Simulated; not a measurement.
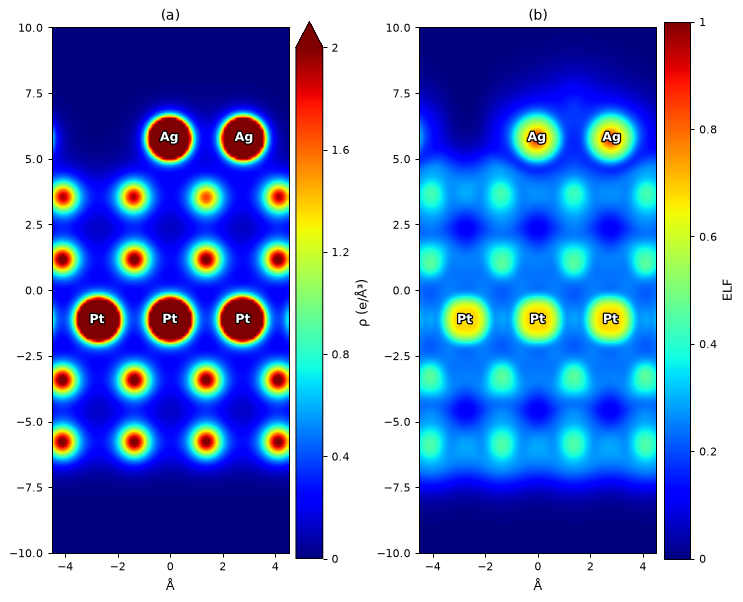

Figure 1: AgPt₁₅ (slab). (a) valence electron density; (b) ELF on the (110) plane of the calculation cell, a cut from vacuum to vacuum.

Computed without spin polarisation.

Level of theory: DFT PBE, scalar-relativistic, plane waves, PAW.

Core electrons are frozen (PAW), and the valence fields are smoothed inside the atomic spheres.

### What does the map show?

The plane passes through Pt and Ag nuclei.
Atoms just off the plane (Pt, 0.8 Å away) can leave unmarked features too.
Ag–Ag (2.85 Å): ρ at the midpoint is about 0.23 e/Å³; the ELF is about 0.15 at the midpoint (no shared electron pair shows on this line).
Pt–Pt (2.78 Å): the density is about 0.37 e/Å³ at the midpoint; the ELF is about 0.30 at the midpoint (no shared electron pair shows on this line).
Pt–Pt (2.78 Å): ρ is about 0.37 e/Å³ halfway; the ELF is about 0.30 at the midpoint; no shared electron pair shows on this line.
The density dies away to nearly zero in the vacuum.
The features right at Pt and Ag lie inside the PAW spheres, where the map follows smoothed inner orbitals and isn't to be read closely.

### Metal or insulator at this level of theory?

It is gapless in this calculation (a metal or semimetal).

Timing: the PBE relaxation behind this (48 atoms in its input) took 51 min of wall time on 4 threads of Arm Neoverse V1, with a peak memory of 8.7 GiB. The command was `dft run input.yaml --threads 4 --pin off --max-ram 12288MiB --backend cpu --events-out ev --progress --plain --runs-dir out`. The host was shared, so the time is rough. The program was a development build.
